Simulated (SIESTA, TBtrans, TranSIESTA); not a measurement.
# Li chain with two Li atoms in line (relaxed at zero bias, lead layers held): electron transport

Aim: the current through Li chain with two Li atoms in line (relaxed at zero bias, lead layers held) as the bias grows, with the potential solved under bias. The current runs along the third cell vector; the first and last atoms are layers of the leads.

Main program and level: SIESTA 5.4.2, TranSIESTA 5.4.2 and TBtrans 5.4.2; PBEsol, numerical atomic orbitals (DZP), PseudoDojo norm-conserving files converted to PSML; Green functions with half-infinite leads, in the first sound run; inputs show where later runs differ.

## 1. The structure

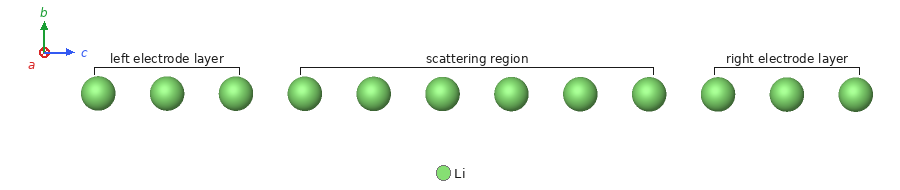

The cell as given, from the side, with the c axis across the page (lithium green).

The cell holds 12 atoms: 12 Li. Its edges and angles: a = 9.000 Å, b = 9.000 Å, c = 35.400 Å, α = 90.0°, β = 90.0°, γ = 90.0°. Regions: left electrode layer, 3 atoms (3 Li); scattering region, 6 atoms (6 Li); right electrode layer, 3 atoms (3 Li). Vacuum lies along a and b. The structure's axis is c.

## 2. Relaxation with the leads held

The cell was put together by a script, and a conductance hangs on how the channel binds, so the channel relaxes first, in a cell of fixed length. The input lists the atoms that are held; the electrode layers are among them, since they must match the electrode run.

The input, RELAX.fdf:

```
SystemLabel RELAX
NumberOfAtoms 12
NumberOfSpecies 1
%block ChemicalSpeciesLabel
  1 3 Li
%endblock ChemicalSpeciesLabel
LatticeConstant 1.0 Ang
%block LatticeVectors
  9.000000 0.000000 0.000000
  0.000000 9.000000 0.000000
  0.000000 0.000000 35.400000
%endblock LatticeVectors
AtomicCoordinatesFormat Ang
%block AtomicCoordinatesAndAtomicSpecies
  4.500000 4.500000 1.475000 1
  4.500000 4.500000 4.425000 1
  4.500000 4.500000 7.375000 1
  4.500000 4.500000 10.325000 1
  4.500000 4.500000 13.275000 1
  4.500000 4.500000 16.225000 1
  4.500000 4.500000 19.175000 1
  4.500000 4.500000 22.125000 1
  4.500000 4.500000 25.075000 1
  4.500000 4.500000 28.025000 1
  4.500000 4.500000 30.975000 1
  4.500000 4.500000 33.925000 1
%endblock AtomicCoordinatesAndAtomicSpecies
XC.Functional GGA
XC.Authors PBEsol
PAO.BasisSize DZP
PAO.EnergyShift 0.01 Ry
PAO.SplitNorm 0.15
Mesh.Cutoff 300 Ry
ElectronicTemperature 800 K
Spin non-polarized
MaxSCFIterations 100
SCF.MustConverge false
SCF.DM.Tolerance 0.0002
SCF.H.Tolerance 0.002 eV
SCF.Mixer.Method Pulay
SCF.Mixer.Weight 0.1
SCF.Mixer.History 10
WriteMullikenPop 1
PAO.Polarization.NonPerturbative true
%block kgrid.MonkhorstPack
  1 0 0 0.0
  0 1 0 0.0
  0 0 3 0.0
%endblock kgrid.MonkhorstPack
MD.TypeOfRun Broyden
MD.Steps 40
MD.MaxForceTol 0.05 eV/Ang
MD.MaxDispl 0.15 Ang
Geometry.Must.Converge false
WriteForces true
WriteMDXmol true
%block Geometry.Constraints
  atom [1 -- 3]
  atom [10 -- 12]
%endblock Geometry.Constraints
```

Command:

```console
$ OMP_NUM_THREADS=1 mpirun -n 2 siesta RELAX.fdf > relax.out
```

Log:

```text
[set-up: chosen lines alone; mixer, timer, moment and ruler lines and repeats of a warning are left out throughout]
                           *  WELCOME TO SIESTA  *
reinit: Reading from file RELAX.fdf
reinit: System Label: RELAX
Semicore shell(s) with  2 electrons included in the valence for Li
%block PAO.Basis                 # Define Basis set
# WARNING: This information might be incomplete!
Li                    3                    # Species label, number of l-shells
 n=1   0   1                         # n, l, Nzeta
   2.452
   1.000
 n=2   0   2                         # n, l, Nzeta
   8.986      6.796
   1.000      1.000
 n=2   1   1                         # n, l, Nzeta
   8.986
   1.000
%endblock PAO.Basis
siesta: System type = bulk
initatomlists: Number of atoms, orbitals, and projectors:     12    72    96
redata: Spin configuration                          = none
redata: Mesh Cutoff                                 =   300.0000 Ry
redata: Max. number of SCF Iter                     =      100
Total number of electrons:    36.000000
siesta: k-grid: Number of k-points = 2
  [ 1 -- 3 ]
  [ 10 -- 12 ]
                        Begin Broyden opt. move =      0
Attempting to read DM from file... Failed...
InitMesh: MESH = 96 x 96 x 384 = 3538944
InitMesh: Mesh cutoff (required, used) =   300.000   314.456 Ry
[...]
iscf     Eharris(eV)        E_KS(eV)     FreeEng(eV)     dDmax    Ef(eV) dHmax(eV)
   scf:    1    -2322.083028    -2319.693434    -2319.819801  0.687673 -3.582797  0.340139
   scf:    2    -2319.693829    -2319.693632    -2319.819948  0.000819 -3.557775  0.304338
   scf:    3    -2319.695682    -2319.694667    -2319.820549  0.007158 -3.341221  0.005000
   scf:    4    -2319.694626    -2319.694646    -2319.820549  0.000070 -3.340798  0.000123
SCF Convergence by DM+H criterion
max |DM_out - DM_in|         :     0.0000698294
max |H_out - H_in|      (eV) :     0.0001231065
SCF cycle converged after 4 iterations
[...]
siesta: E_KS(eV) =            -2319.6946
[...]
Max    0.000000    constrained
[...]
outcoor: Relaxed atomic coordinates (Ang):
[...]
siesta: Final energy (eV):
siesta:  Band Struct. =   -1267.216167
siesta:       Kinetic =    1685.235835
siesta:       Hartree =    1061.536638
siesta:         Edftu =       0.000000
siesta:       Eso     =       0.000000
siesta:    Ext. field =       0.000000
siesta:         Exch. =    -483.157273
siesta:         Corr. =     -28.993617
siesta:     Bulk bias =       0.000000
siesta:   Exch.-corr. =    -512.150890
siesta:  Ion-electron =   -4412.307695
siesta:       Ion-ion =    -142.008534
siesta:       Ekinion =       0.000000
siesta: D3 dispersion =       0.000000
siesta:         Total =   -2319.694646
siesta:         Fermi =      -3.340798
[...]
WARNING: BASIS_ENTHALPY and BASIS_HARRIS_ENTHALPY files are deprecated. They will be removed in future releases.
[...]
Mulliken Atomic Populations:
Atom #   charge [q] valence [e]  Species
     1     0.000000    3.000000  Li
     2     0.000000    3.000000  Li
     3     0.000000    3.000000  Li
     4    -0.000000    3.000000  Li
     5    -0.000000    3.000000  Li
     6    -0.000000    3.000000  Li
     7    -0.000000    3.000000  Li
     8    -0.000000    3.000000  Li
     9    -0.000000    3.000000  Li
    10     0.000000    3.000000  Li
    11     0.000000    3.000000  Li
    12     0.000000    3.000000  Li
--------------------
 Total    -0.000000
[...]
Job completed
Job completed
```

Wall time 16 s (2 MPI ranks of Arm Neoverse V1, shared host); peak memory 0.83 GiB.

The forces met their limit at the starting geometry, so no atom was moved.

## 3. One principal layer of the lead

This step: PBEsol, numerical atomic orbitals (DZP), PseudoDojo norm-conserving files converted to PSML; periodic bulk run (SIESTA 5.4.2).

System of this step: principal layer of the lead. The cell holds 3 atoms: 3 Li. Cell: a = 9.000 Å, b = 9.000 Å, c = 8.850 Å, α = 90.0°, β = 90.0°, γ = 90.0°. Vacuum lies along a and b. The structure's axis is c.

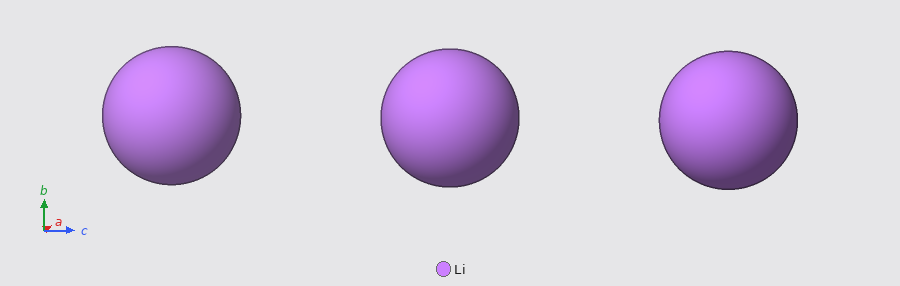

The cell of this step (lithium purple).

First the electrode alone: a periodic run of one principal layer, saved for the self-energies. Its Fermi level is the reference for all that follows.

The input, ELEC.fdf:

```
SystemLabel ELEC
NumberOfAtoms 3
NumberOfSpecies 1
%block ChemicalSpeciesLabel
  1 3 Li
%endblock ChemicalSpeciesLabel
LatticeConstant 1.0 Ang
%block LatticeVectors
  9.000000 0.000000 0.000000
  0.000000 9.000000 0.000000
  0.000000 0.000000 8.850000
%endblock LatticeVectors
AtomicCoordinatesFormat Ang
%block AtomicCoordinatesAndAtomicSpecies
  4.500000 4.500000 1.475000 1
  4.500000 4.500000 4.425000 1
  4.500000 4.500000 7.375000 1
%endblock AtomicCoordinatesAndAtomicSpecies
XC.Functional GGA
XC.Authors PBEsol
PAO.BasisSize DZP
PAO.EnergyShift 0.01 Ry
PAO.SplitNorm 0.15
Mesh.Cutoff 300 Ry
ElectronicTemperature 300 K
Spin non-polarized
MaxSCFIterations 200
SCF.MustConverge true
SCF.DM.Tolerance 0.0001
SCF.H.Tolerance 0.001 eV
SCF.Mixer.Method Pulay
SCF.Mixer.Weight 0.1
SCF.Mixer.History 10
WriteMullikenPop 1
PAO.Polarization.NonPerturbative true
%block kgrid.MonkhorstPack
  1 0 0 0.0
  0 1 0 0.0
  0 0 34 0.0
%endblock kgrid.MonkhorstPack
Diag.ParallelOverK true
TS.HS.Save true
```

Command:

```console
$ OMP_NUM_THREADS=1 mpirun -n 2 siesta ELEC.fdf > main.lead.out
```

Log:

```text
[set-up: chosen lines alone; mixer, timer, moment and ruler lines and repeats of a warning are left out throughout]
                           *  WELCOME TO SIESTA  *
reinit: Reading from file ELEC.fdf
reinit: System Label: ELEC
Semicore shell(s) with  2 electrons included in the valence for Li
%block PAO.Basis                 # Define Basis set
# WARNING: This information might be incomplete!
Li                    3                    # Species label, number of l-shells
 n=1   0   1                         # n, l, Nzeta
   2.452
   1.000
 n=2   0   2                         # n, l, Nzeta
   8.986      6.796
   1.000      1.000
 n=2   1   1                         # n, l, Nzeta
   8.986
   1.000
%endblock PAO.Basis
siesta: System type = bulk
initatomlists: Number of atoms, orbitals, and projectors:      3    18    24
redata: Spin configuration                          = none
redata: Mesh Cutoff                                 =   300.0000 Ry
redata: Max. number of SCF Iter                     =      200
Total number of electrons:     9.000000
siesta: k-grid: Number of k-points = 18
Attempting to read DM from file... Failed...
InitMesh: MESH = 96 x 96 x 96 = 884736
InitMesh: Mesh cutoff (required, used) =   300.000   314.456 Ry
[...]
iscf     Eharris(eV)        E_KS(eV)     FreeEng(eV)     dDmax    Ef(eV) dHmax(eV)
   scf:    1     -580.548537     -579.937220     -579.941580  0.686661 -3.587152  0.337617
   scf:    2     -579.937295     -579.937258     -579.941616  0.000808 -3.562269  0.302096
   scf:    3     -579.937575     -579.937418     -579.941762  0.007061 -3.346841  0.004947
   scf:    4     -579.937417     -579.937418     -579.941762  0.000068 -3.346415  0.000105
SCF Convergence by DM+H criterion
max |DM_out - DM_in|         :     0.0000679596
max |H_out - H_in|      (eV) :     0.0001052549
SCF cycle converged after 4 iterations
[...]
siesta: E_KS(eV) =             -579.9374
[...]
Max    0.000000    constrained
[...]
siesta: Final energy (eV):
siesta:  Band Struct. =    -316.835371
siesta:       Kinetic =     421.299823
siesta:       Hartree =     265.366104
siesta:         Edftu =       0.000000
siesta:       Eso     =       0.000000
siesta:    Ext. field =       0.000000
siesta:         Exch. =    -120.787728
siesta:         Corr. =      -7.248479
siesta:     Bulk bias =       0.000000
siesta:   Exch.-corr. =    -128.036207
siesta:  Ion-electron =   -1103.065004
siesta:       Ion-ion =     -35.502134
siesta:       Ekinion =       0.000000
siesta: D3 dispersion =       0.000000
siesta:         Total =    -579.937418
siesta:         Fermi =      -3.346415
[...]
WARNING: BASIS_ENTHALPY and BASIS_HARRIS_ENTHALPY files are deprecated. They will be removed in future releases.
[...]
Mulliken Atomic Populations:
Atom #   charge [q] valence [e]  Species
     1     0.000000    3.000000  Li
     2     0.000000    3.000000  Li
     3    -0.000000    3.000000  Li
--------------------
 Total    -0.000000
[...]
Job completed
Job completed
```

The job ended after 4.7 s (2 MPI ranks; peak memory 0.45 GiB).

This step gave:

```
free energy                                    : -579.9418 eV
Fermi energy                                   : -3.346 eV
orbitals                                       : 18
largest coupling past the next principal layer : 0 eV
```

SIESTA lists orbital radii in bohr. The longest on the lead's atoms, 8.99 bohr, is 4.76 Å, so two such orbitals overlap up to 9.51 Å; the nearest atoms of layers two apart are 11.80 Å apart. The projectors of the pseudopotentials let the Hamiltonian reach a little farther than the overlap.

A principal layer may touch only the next one. The stored Hamiltonian has no element past the next layer.

(Continued in part 2 of 4.)

[Logs are printed without paths, hosts, clocks, repeated set-up lines and the standing remarks that a program may print on its own settings, such as how far it seeks lower states.]

[Hosts, paths, dates, database ids (printed as entryN), source tags and the programs' standing remarks are cut or masked in the printed files.]

[The hand estimate by Mott's formula is printed only where it lies within 25 % of the full integral.]
